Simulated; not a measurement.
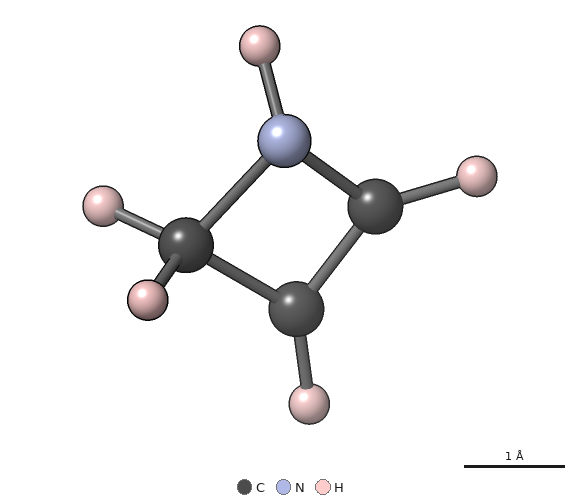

Figure made from data computed with an electronic-structure code.

A ball-and-stick model of a molecule.

Question: What is the molecular formula?

Answer: C3H5N, 9 atoms: 3 carbon, 5 hydrogen and 1 nitrogen.

Question: How many sets of symmetry-equivalent atoms are there?

Answer: 9: 1 C, 1 N, 1 C, 1 C, 1 H, 1 H, 1 H, 1 H, 1 H.

Question: Which point group does it belong to?

Answer: C1.

Run time: the PBE0-D4/def2-TZVP run behind this (9 atoms in its input) needed 20 s on 2 threads of Arm Neoverse V1. The host was shared, and the program was a development build.
